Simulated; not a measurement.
# Pd3PtS8: a trial structure relaxed, part 3 of 3

The task: take a trial cell of Pd3PtS8 to zero force and stress.

DFT PBE, scalar-relativistic, plane waves, PAW. The steps go on from the part before.

### Step 6. Relaxation repeated from the relaxed cell

File input.yaml:

```yaml
crystal:
  lattice:
    - [3.5622350758, 0.0, 0.0]
    - [-1.7811175379, 3.0849860699, 0.0]
    - [0.0, 0.0, 25.0034322674]
  atoms:
    - { symbol: Pd, position: [0.0, 0.0, 0.0] }
    - { symbol: Pd, position: [0.0, 0.0, 0.2494023246] }
    - { symbol: Pd, position: [0.0, 0.0, 0.7505976754] }
    - { symbol: Pt, position: [0.0, 0.0, 0.5] }
    - { symbol: S, position: [0.3333333333, 0.6666666667, 0.0494012246] }
    - { symbol: S, position: [0.3333333333, 0.6666666667, 0.2988022018] }
    - { symbol: S, position: [0.3333333333, 0.6666666667, 0.5494076737] }
    - { symbol: S, position: [0.3333333333, 0.6666666667, 0.8000008685] }
    - { symbol: S, position: [0.6666666667, 0.3333333333, 0.1999991315] }
    - { symbol: S, position: [0.6666666667, 0.3333333333, 0.4505923263] }
    - { symbol: S, position: [0.6666666667, 0.3333333333, 0.7011977982] }
    - { symbol: S, position: [0.6666666667, 0.3333333333, 0.9505987754] }
basis:
  ecutwfc: 420
kpoints:
  mp_grid: { grid: [12, 12, 2] }
hamiltonian:
  xc: pbe
scf:
  occupations: { method: gaussian, width: 0.02 }
output:
  forces: true
  stress: true
  eigenvalues: true
  write_density: true
  write_potential: true
  elf: true
  volumetric_format: npy
relax:
  adjacent_minimum: "off"
  f_tol: 0.01
  max_steps: 80
  cell: { stress_tol: 0.05 }
```

On the command line:

```console
$ dft run input.yaml --threads 1 --pin off --max-ram 2560MiB --backend cpu --events-out ev --progress --plain --runs-dir out
```

Output:

```text
Warning: RAYON_NUM_THREADS=1 ignored (pool sized by the plan → 1); use --threads N
Engine: dft, x86_64-unknown-linux-gnu
Pseudopotentials: kind: paw
Pseudopotential: Pd, paw, valence charge 18, recommended cutoff 420 eV (normal), Pd.paw
Pseudopotential: Pt, paw, valence charge 18, recommended cutoff 420 eV (normal), Pt.paw
Pseudopotential: S, paw, valence charge 6, recommended cutoff 420 eV (normal), S.paw
Functional definition: PBE
  parameter kappa = 0.804
  parameter beta = 0.06672455060314922
  exchange = pbe_x(kappa = kappa, mu = beta*pi^2/3)
  correlation = pbe_c(beta = beta)
Crystal: 12 atoms, lattice volume = 274.774 Å³
Basis set: ecut = 420 eV, 5285 PW (Γ), exchange–correlation on 48×48×360 points (8 copies of the dense FFT grid, shifted against one another)
Bands: 72, of which v1, the nominal top of the filled ones, is band 60 counted from 1 (59 counted from 0)
Symmetry: 12 space group operations
Space group: P-3m1 (ITA 164), of the structure as read, at distance tolerance 6.5e-5 Å
k-points: 38 of 288
Non-local potential: Pd, projectors of the file, l = 0: 2, l = 1: 2, l = 2: 2, l = 3: 1
Non-local potential: Pt, projectors of the file, l = 0: 3, l = 1: 2, l = 2: 2, l = 3: 1
Non-local potential: S, projectors of the file, l = 0: 2, l = 1: 2, l = 2: 2
PAW form: soft (Blöchl's): semilocal exchange-correlation on the pseudo side does not see the compensation charge
PAW one-centre angular grid: Pd, 590 points (default); XC on 64 Gauss nodes
PAW one-centre angular grid: Pt, 590 points (default); XC on 64 Gauss nodes
PAW one-centre angular grid: S, 110 points (default); XC on 64 Gauss nodes
Initial density: superposition of atomic densities (neutral atoms: chi_scale 0, normalization atom), corrected by the library's trained network
Initial wavefunctions: pseudopotential atomic-orbital guess
Functional: x = pbe(κ = 0.804, μ = 0.2195149727645171), c = pbe(β = 0.06672455060314922)
SCF iter   1: F=—  HF=-40660.808626 eV  |F-HF|=—  |Δ(HF+E_count)|=         —  Δρ=2.53e-3  dr2=1.62e-2  ethr=1.77e-3  ⟨swp⟩=7.4  Hψ=11299  notcnv=0  defer=2
preconditioner: auto → Resta (q_TF=auto, 2.376 Å⁻¹)  ε∞=7.6  [insulator: Δε(μ)=0.903 eV  Ē_g=8.153 eV  σ=0.020 eV  W_gap=1.00  n_scr=72 (ndim 8)  ℏωp=21.0 eV  f_vac=0.184  D(μ)=0.00/eV (n_scr^D=0)  ε∞_Penn≈7.6]
SCF iter   2: F=—  HF=-40660.811895 eV  |F-HF|=—  |Δ(HF+E_count)|=   3.27e-3  Δρ=1.39e-3  dr2=7.04e-3  ethr=1.35e-5  ⟨swp⟩=2.0  Hψ=5004  notcnv=0  defer=152
SCF iter   3: F=—  HF=-40660.812130 eV  |F-HF|=—  |Δ(HF+E_count)|=   2.35e-4  Δρ=8.74e-4  dr2=5.33e-3  ethr=5.87e-6  ⟨swp⟩=2.0  Hψ=3833  notcnv=0  defer=152
SCF iter   4: F=—  HF=-40660.811560 eV  |F-HF|=—  |Δ(HF+E_count)|=   5.70e-4  Δρ=2.27e-4  dr2=6.58e-4  ethr=4.44e-6  ⟨swp⟩=2.4  Hψ=3866  notcnv=0  defer=152
SCF iter   5: F=—  HF=-40660.811475 eV  |F-HF|=—  |Δ(HF+E_count)|=   8.49e-5  Δρ=1.21e-4  dr2=2.12e-4  ethr=5.49e-7  ⟨swp⟩=1.9  Hψ=2693  notcnv=0  defer=152
SCF iter   6: F=—  HF=-40660.811430 eV  |F-HF|=—  |Δ(HF+E_count)|=   4.54e-5  Δρ=1.49e-4  dr2=1.48e-4  ethr=1.77e-7  ⟨swp⟩=2.0  Hψ=4024  notcnv=0  defer=152
SCF iter   7: F=—  HF=-40660.811402 eV  |F-HF|=—  |Δ(HF+E_count)|=   2.73e-5  Δρ=6.13e-5  dr2=1.77e-5  ethr=1.23e-7  ⟨swp⟩=2.0  Hψ=3741  notcnv=0  defer=152
SCF iter   8: F=—  HF=-40660.811699 eV  |F-HF|=—  |Δ(HF+E_count)|=   2.96e-4  Δρ=5.11e-5  dr2=1.54e-5  ethr=1.47e-8  ⟨swp⟩=2.0  Hψ=3944  notcnv=0  defer=152
SCF iter   9: F=—  HF=-40660.811697 eV  |F-HF|=—  |Δ(HF+E_count)|=   1.23e-6  Δρ=1.07e-5  dr2=5.47e-7  ethr=1.28e-8  ⟨swp⟩=2.0  Hψ=3723  notcnv=0  defer=152
SCF iter  10: F=—  HF=-40660.811698 eV  |F-HF|=—  |Δ(HF+E_count)|=   4.41e-7  Δρ=7.85e-6  dr2=2.46e-7  ethr=4.56e-10  ⟨swp⟩=2.0  Hψ=4209  notcnv=0  defer=152
SCF iter  11: F=—  HF=-40660.811698 eV  |F-HF|=—  |Δ(HF+E_count)|=   2.09e-9  Δρ=5.88e-6  dr2=1.25e-7  ethr=2.05e-10  ⟨swp⟩=2.0  Hψ=3840  notcnv=0  defer=152
SCF iter  12: F=-40660.811698 eV  HF=-40660.811698 eV  |F-HF|=1.02e-8  |Δ(HF+E_count)|=  6.55e-11  Δρ=2.49e-6  dr2=2.28e-8  ethr=8.33e-11  ⟨swp⟩=14.6  Hψ=17335  notcnv=0
SCF 1 converged in 12 iterations: F = -40660.811698 eV  dr2 = 2.28e-8
relax step   1: F+E_penalty+E_count = -40660.81169792 eV  Δ(F+E_penalty+E_count) = +0.000e0 eV  max|allowed force component| = 1.378e-3 eV/Å  Δτ_max = 0.0000 Å  P = +0.018 GPa  Ω = 274.774 Å³  (12 SCF iters, dr2 threshold 1.00e-7 eV, accepted)
Initial density: handed on by an earlier stage of this run
Initial wavefunctions: pseudopotential atomic-orbital guess (no wavefunctions were taken with the density)
iter 1 solved again at ethr=6.46e-7 eV; its pass at ethr=3.10e-3 eV (dr2=7.76e-4 eV) is discarded
SCF iter   1: F=—  HF=-40660.811409 eV  |F-HF|=—  |Δ(HF+E_count)|=         —  Δρ=2.98e-6  dr2=3.48e-8  ethr=6.46e-7  ⟨swp⟩=3.1  Hψ=18934  notcnv=0
eigensolver tolerance schedule: the retry pair's looser diagonalisation over-reported the residual by 22314.01 of it (diagonalisation noise at an unbounded share of the residual, at the tolerance the schedule requests for it); recorded, not acted on — ethr = c·dr2/N_el stays at c = 1.0e-1
preconditioner: auto → Resta (q_TF=auto, 2.376 Å⁻¹)  ε∞=7.6  [insulator: Δε(μ)=0.882 eV  Ē_g=8.156 eV  σ=0.020 eV  W_gap=1.00  n_scr=72 (ndim 8)  ℏωp=21.0 eV  f_vac=0.185  D(μ)=0.00/eV (n_scr^D=0)  ε∞_Penn≈7.6]
SCF iter   2: F=—  HF=-40660.811698 eV  |F-HF|=—  |Δ(HF+E_count)|=   2.89e-4  Δρ=1.75e-6  dr2=1.24e-8  ethr=2.90e-11  ⟨swp⟩=3.6  Hψ=6600  notcnv=0
SCF iter   3: F=—  HF=-40660.811698 eV  |F-HF|=—  |Δ(HF+E_count)|=  1.75e-10  Δρ=7.63e-7  dr2=1.69e-9  ethr=1.04e-11  ⟨swp⟩=2.3  Hψ=3568  notcnv=0
SCF iter   4: F=—  HF=-40660.811698 eV  |F-HF|=—  |Δ(HF+E_count)|=   2.34e-9  Δρ=3.29e-7  dr2=6.28e-10  ethr=1.41e-12  ⟨swp⟩=2.0  Hψ=4225  notcnv=0
SCF iter   5: F=—  HF=-40660.811698 eV  |F-HF|=—  |Δ(HF+E_count)|=   1.26e-9  Δρ=3.06e-7  dr2=2.78e-10  ethr=1.00e-12  ⟨swp⟩=2.0  Hψ=4344  notcnv=0
SCF iter   6: F=-40660.811698 eV  HF=-40660.811698 eV  |F-HF|=2.18e-11  |Δ(HF+E_count)|=  1.46e-11  Δρ=2.05e-7  dr2=1.01e-10  ethr=1.00e-12  ⟨swp⟩=5.2  Hψ=13792  notcnv=0
SCF 2 converged in 6 iterations: F = -40660.811698 eV  dr2 = 1.01e-10
relax step   2: F+E_penalty+E_count = -40660.81169794 eV  Δ(F+E_penalty+E_count) = -1.593e-8 eV  max|allowed force component| = 1.374e-3 eV/Å  Δτ_max = 0.0000 Å  P = +0.018 GPa  Ω = 274.774 Å³  stress off target by 4.80e-2 GPa  SCF on the basis re-selected at this cell (its energy is not comparable with the rows above)  (6 SCF iters)
basis re-selected at this cell: Δ(F+E_penalty+E_count) = -1.593e-8 eV, ΔP = +0.000 GPa vs the last step (what re-selecting the basis moved, of the pressure what is left beyond the Pulay correction that the steps carried, after the strain that the cell walked since its last selection, with what the two solves' SCF thresholds leave and, on support functions, any second-order correction that the steps lacked; it is no measure of the basis error at this ecutwfc). This SCF's stress stands 4.80e-2 GPa from its target on what of the cell is left free (relax.cell.stress_tol is 5.00e-2 GPa) and its largest allowed force component is 1.37e-3 eV/Å (relax.f_tol is 1.00e-2 eV/Å): within both
SCF converged after 6 iterations
Free energy (F): -40660.811698 eV
Harris-Foulkes:  -40660.811698 eV  (|F-HF|=2.18e-11)
Internal energy: -40660.811698 eV  (E = F + TS)
E sigma→0 (E₀):  -40660.811698 eV
Fermi energy:    6.820066 eV
--- Per-component energies (eV) ---
  E_band       = -1596.473604
  E_kinetic    = 3015.049851
  E_local      = -17437.737906  (includes V_loc(G=0)·N_el)
  E_nonlocal   = 1071.795688
  E_hartree    = 7345.871450
  E_xc         = -1539.892311
  E_vxc        = -1630.873538  (∫ρ·V_xc dr)
  E_paw        = -25500.205733  (= ΣΔE_a)
  E_vpaw       = -1306.451902  (= ΣTr[D̂ρ^β])
  E_aug_tail   = 0.000855  (compensation charges beyond the density's cutoff)
  E_ewald      = -7615.693593
  E_smearing   = -0.000000  (= −TS)
  E_closure    = -0.000000  (closes the sum)
  Σ components = -40660.811698   (vs F -40660.811698, Δ=0.00e0)
--- Forces (eV/Å), atoms counted from 1 ---
  atom   1  Pd     0.00000000     0.00000000     0.00000000
  atom   2  Pd     0.00000000     0.00000000    -0.00137423
  atom   3  Pd    -0.00000000    -0.00000000     0.00137423
  atom   4  Pt    -0.00000000     0.00000000     0.00000000
  atom   5  S      0.00000000    -0.00000000    -0.00003410
  atom   6  S      0.00000000    -0.00000000    -0.00060453
  atom   7  S     -0.00000000    -0.00000000     0.00025311
  atom   8  S      0.00000000    -0.00000000    -0.00044686
  atom   9  S      0.00000000     0.00000000     0.00044686
  atom  10  S     -0.00000000     0.00000000    -0.00025311
  atom  11  S      0.00000000     0.00000000     0.00060453
  atom  12  S     -0.00000000     0.00000000     0.00003410
  max |Σ_I F_I| component: 1.16e-17 eV/Å
--- Stress (GPa, compression-positive) ---
        0.002736       0.000000       0.000000
        0.000000       0.002736      -0.000000
        0.000000      -0.000000       0.048000
  P = ⅓ Tr σ = 0.0178 GPa (0.178 kbar)
--- Band table (eV; the first three rows and the last of 38) ---
  k-point 0: bands = ["-92.3881", "-78.8192", "-78.8192", "-78.8185", "-46.6098", "-46.6098", "-46.5139", "-44.5341", "-44.5341", "-44.5341", "-44.5341", "-44.5334", "-44.5334", "-44.4406", "-44.4406", "-44.4399", "-7.8778", "-7.2805", "-7.2646", "-7.2469", "-5.6719", "-5.4742", "-5.4412", "-5.4023", "0.6014", "0.6014", "0.9055", "1.0862", "1.0862", "1.0865", "1.0865", "1.0875", "1.0875", "1.2657", "1.3515", "1.4712", "3.2637", "3.2637", "3.2638", "3.2638", "3.2647", "3.2647", "3.2698", "3.2698", "5.0861", "5.1121", "5.1636", "5.1788", "5.5047", "5.7695", "5.8517", "5.8551", "5.8551", "6.1261", "6.1436", "6.1436", "6.1513", "6.1513", "6.1601", "6.1601", "8.7075", "8.7075", "8.7242", "8.7242", "8.7414", "8.7414", "9.3304", "9.3304", "12.0086", "12.1310", "12.4218", "12.4884"]
  k-point 1: bands = ["-92.3881", "-78.8192", "-78.8192", "-78.8185", "-46.6098", "-46.6098", "-46.5139", "-44.5341", "-44.5341", "-44.5341", "-44.5341", "-44.5334", "-44.5334", "-44.4406", "-44.4406", "-44.4399", "-7.8778", "-7.2808", "-7.2640", "-7.2472", "-5.6717", "-5.4771", "-5.4363", "-5.4044", "0.6014", "0.6014", "0.9064", "1.0862", "1.0862", "1.0865", "1.0865", "1.0875", "1.0875", "1.2508", "1.3776", "1.4589", "3.2637", "3.2637", "3.2638", "3.2638", "3.2647", "3.2647", "3.2698", "3.2698", "5.0849", "5.1268", "5.1342", "5.1935", "5.5798", "5.6127", "5.8551", "5.8551", "5.9808", "6.0799", "6.1435", "6.1435", "6.1515", "6.1515", "6.1600", "6.1600", "8.7077", "8.7077", "8.7237", "8.7237", "8.7416", "8.7416", "9.3304", "9.3304", "12.0320", "12.1215", "12.4120", "12.5112"]
  k-point 2: bands = ["-92.3881", "-78.8192", "-78.8192", "-78.8184", "-46.6111", "-46.6101", "-46.5137", "-44.5353", "-44.5353", "-44.5346", "-44.5344", "-44.5344", "-44.5337", "-44.4405", "-44.4405", "-44.4398", "-7.7915", "-7.2065", "-7.1907", "-7.1732", "-5.6914", "-5.4798", "-5.4481", "-5.4113", "0.6092", "0.6556", "0.9796", "1.0777", "1.0868", "1.0917", "1.1311", "1.1316", "1.1327", "1.3435", "1.4279", "1.5409", "3.1371", "3.1777", "3.1783", "3.1795", "3.1978", "3.2187", "3.2192", "3.2203", "4.8940", "5.0025", "5.0267", "5.1836", "5.3008", "5.6956", "5.7316", "5.8976", "5.9972", "6.1343", "6.1436", "6.1534", "6.1535", "6.1747", "6.1998", "6.2407", "8.3582", "8.3718", "8.3874", "8.6197", "8.6381", "8.6588", "8.9122", "9.2149", "12.3079", "12.5272", "12.7396", "12.8542"]
  k-point 37: bands = ["-92.3877", "-78.8183", "-78.8183", "-78.8176", "-46.6242", "-46.6242", "-46.5109", "-44.5463", "-44.5463", "-44.5463", "-44.5463", "-44.5456", "-44.5456", "-44.4381", "-44.4381", "-44.4373", "-5.9794", "-5.9794", "-5.6330", "-5.6330", "-5.6325", "-5.6325", "-5.6316", "-5.6316", "0.7843", "1.0016", "1.0016", "1.4020", "1.4020", "1.4107", "1.4107", "1.4199", "1.4199", "1.8681", "1.8920", "1.9163", "2.6973", "2.6973", "2.7865", "2.7865", "2.7944", "2.7944", "2.8018", "2.8018", "3.6058", "3.6065", "3.6079", "3.6705", "3.8614", "4.1132", "4.1746", "4.2210", "5.0923", "5.0923", "5.1298", "5.1298", "5.1809", "5.1809", "5.4149", "5.4149", "7.6320", "7.6320", "7.7320", "7.7320", "7.8871", "7.8871", "8.3068", "8.3068", "12.8690", "13.5138", "13.9605", "14.2634"]
--- Relaxed structure (1 steps of the walk, 1 accepted, 1 SCFs on fresh bases) ---
  F+E_penalty+E_count = -40660.81169794 eV   max|allowed force component| = 1.374e-3 eV/Å   (the final SCF, on the basis selected at the relaxed cell)
  cell:  # Å, volume = 274.7739 Å³
    - [3.5622350758030104, 0.0, 0.0]
    - [-1.7811175379015052, 3.0849860698973925, 0.0]
    - [0.0, 0.0, 25.0034322674]
  atoms:
    - { symbol: Pd, position: [0.0, 0.0, 0.0] }
    - { symbol: Pd, position: [0.0, 0.0, 0.24940232459999995] }
    - { symbol: Pd, position: [0.0, 0.0, 0.7505976753999999] }
    - { symbol: Pt, position: [0.0, 0.0, 0.49999999999999994] }
    - { symbol: S, position: [0.3333333333333333, 0.6666666666666666, 0.049401224599999995] }
    - { symbol: S, position: [0.3333333333333333, 0.6666666666666666, 0.29880220179999994] }
    - { symbol: S, position: [0.3333333333333333, 0.6666666666666666, 0.5494076736999999] }
    - { symbol: S, position: [0.3333333333333333, 0.6666666666666666, 0.8000008684999999] }
    - { symbol: S, position: [0.6666666666666666, 0.3333333333333333, 0.19999913149999998] }
    - { symbol: S, position: [0.6666666666666666, 0.3333333333333333, 0.4505923262999999] }
    - { symbol: S, position: [0.6666666666666666, 0.3333333333333333, 0.7011977982] }
    - { symbol: S, position: [0.6666666666666666, 0.3333333333333333, 0.9505987753999998] }
```

It took 86 s on 1 thread of Intel Xeon Platinum 8488C (Sapphire Rapids), shared host; peak memory 0.9 GiB.

The steps of the relaxation:

```
step  E - E(step 1) (eV/cell)  largest force component (eV/Å)  pressure (GPa)  volume (Å³)
   1                   0.0000                          0.0014            0.02       274.77
   2                   0.0000                          0.0014            0.02       274.77
```

Step 1 is the start. Step 2 repeats the geometry before it on a plane-wave basis chosen anew for that cell, so its energy need not be comparable with the rows above.

|  | before | after | change |
| --- | --- | --- | --- |
| a (Å) | 3.562 | 3.562 | 0.0 % |
| b (Å) | 3.562 | 3.562 | 0.0 % |
| c (Å) | 25.003 | 25.003 | 0.0 % |
| volume (Å³/atom) | 22.90 | 22.90 | 0.0 % |
| shortest distance (Å) | 2.399 | 2.399 | 0.0 % |
| space group (0.01 Å) | P-3m1 | P-3m1 | same |

Forces and stress were held to the start's 12 operations: a distortion of lower symmetry was not tested.

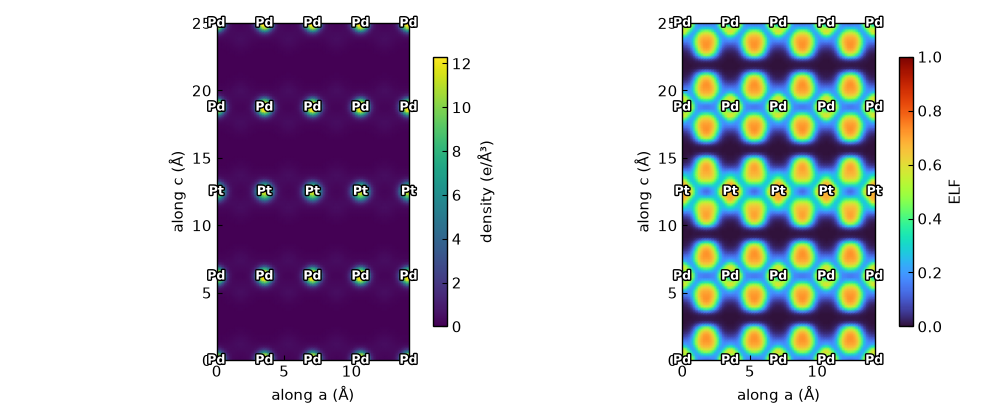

Density (left) and ELF (right) in a lattice plane of the grid's cell (edges 3.56 and 25.00 Å, at 0.000 of the third edge), which holds Pd and Pt. Only atoms in the plane are labelled; the density scale stops at 12.30 e/Å³. Both are smooth fields of the valence electrons: close to the nuclei they are not physical.

The highest ELF values outside the cores: 0.95 beside S, off the lines to its neighbours, 0.9 Å from S; 0.88 on the S–Pd line, 0.8 Å from S; 0.88 in the shell around S, 0.8 Å from S.

### Step 7. The same system, input altered

Edit input.yaml of step 6 so:

```diff
@@ -24,12 +24,10 @@
   xc: pbe
+  hubbard: { sites: [{ species: Pt, l: d, u_eff: -5.0 }] }
 scf:
   occupations: { method: gaussian, width: 0.02 }
+  max_iter: 75
 output:
   forces: true
+  eigenvalues: true
   stress: true
-  eigenvalues: true
-  write_density: true
-  write_potential: true
-  elf: true
-  volumetric_format: npy
 relax:
```

On the command line:

```console
$ dft run input.yaml --threads 1 --pin off --max-ram 2560MiB --backend cpu --events-out ev --progress --plain --runs-dir out
```

Output, cut to the lines that bear on the results:

```text
Warning: RAYON_NUM_THREADS=1 ignored (pool sized by the plan → 1); use --threads N
[...]
Pd: projections on atomic orbitals take those of the free atom [Ar 3d10] 4s2 4p6 4d10, of charge +0.00 (hamiltonian.pseudopotentials.projection_atoms); the dataset's partial waves leave at most 1.0e-5 of an orbital's norm unspanned inside its sphere
[...]
    - { symbol: S, position: [0.33333333333333337, 0.6666666666666667, 0.5488468944149546] }
    - { symbol: S, position: [0.33333333333333337, 0.6666666666666667, 0.7994176417014192] }
    - { symbol: S, position: [0.6666666666666667, 0.33333333333333337, 0.20058235829858082] }
    - { symbol: S, position: [0.6666666666666667, 0.33333333333333337, 0.4511531055850455] }
    - { symbol: S, position: [0.6666666666666667, 0.33333333333333337, 0.7009073179061361] }
    - { symbol: S, position: [0.6666666666666667, 0.33333333333333337, 0.9507577054321484] }
```

Wall time 3 min (1 thread of Intel Xeon Platinum 8488C (Sapphire Rapids), shared host); peak memory 1.3 GiB.

### Step 8. A look at that input

The program finished normally. That alone doesn't make the input a sound one.

In the input, hamiltonian.hubbard.sites is [{species: Pt, l: d, u_eff: -5.0}]. A U of this value distorts the shell's occupations and the levels near the Fermi energy.

The way back: delete hamiltonian.hubbard.sites.

```csv
run,ending,energy change,pressure (GPa),gap (eV),force (eV/Å),cycles,time
step 6,converged,0,0.0,0.88,0.00,-,86 s
altered,converged,-219.5 meV/atom (U changed: no physical gain or loss),0.0,0.47,0.00,-,3 min
```

Changing the Hubbard U moves the energy by -219.5 meV/atom, and the gap on the mesh goes from 0.88 to 0.47 eV and the final volume goes from 274.77 to 275.78 Å³. The U term adds an energy of its own, so the shift says nothing about which run is better.

### Step 9. Results

This closing draws on all 3 parts. Changes of volume or cell count from the first structure of part 1.

| quantity | value |
| --- | --- |
| symmetry at the end (tolerance 0.02 Å) | space group P-3m1 (No. 164) |
| conventional cell | a = 3.562 Å, b = 3.562 Å, c = 25.003 Å, α = 90.00°, β = 90.00°, γ = 120.00° |
| volume | 22.90 Å³/atom |
| energy over the elements | -0.23 eV/atom |
| gap on the mesh | 0.88 eV |

The space group P-3m1 (No. 164) is kept, and the volume per atom grows by 10.1 % from the first guess. A negative formation energy is needed for stability but isn't enough; other structures and compounds were not set against it here. No finished test with a distortion of lower symmetry is shown, so the end may be a saddle point. Spin-orbit coupling is left out, which matters for the bands of Pt. Layers here are held mostly by dispersion, which this level lacks, so their spacing and the stiffness across them are unreliable there.
